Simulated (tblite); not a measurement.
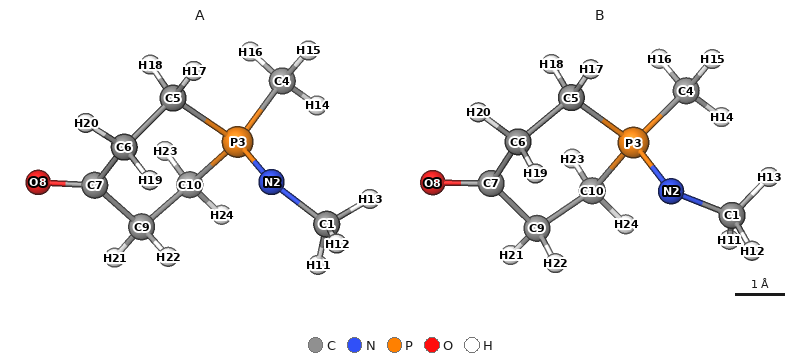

Two geometries of C₇H₁₄NOP, drawn at one scale. One is the start of a relaxation, the other its converged end. The picture is a ball-and-stick view, seen face on.

Method: GFN2-xTB geometry optimisation, gas phase in tblite 0.8.0. 

### Which geometry has the lower energy?

Structure A is the relaxed one. The largest move after the best rigid fit is that of H11, 0.78 Å. By element the largest moves are H 0.78 Å, C 0.32 Å, N 0.21 Å, O 0.11 Å, P 0.10 Å. Some distances before and after: N2–P3 1.717 → 1.558 Å, P3–C4 1.753 → 1.854 Å, P3–C10 1.773 → 1.865 Å, P3–C5 1.773 → 1.824 Å. Among the angles between lasting bonds that change: C1–N2–P3 113.1° → 127.7°, N2–P3–C10 109.6° → 119.1°, N2–P3–C4 113.6° → 121.3°. The energy falls by 0.929 eV in 103 geometry steps. The run took 1.6 s on 1 thread of Arm Neoverse N1 (shared host).
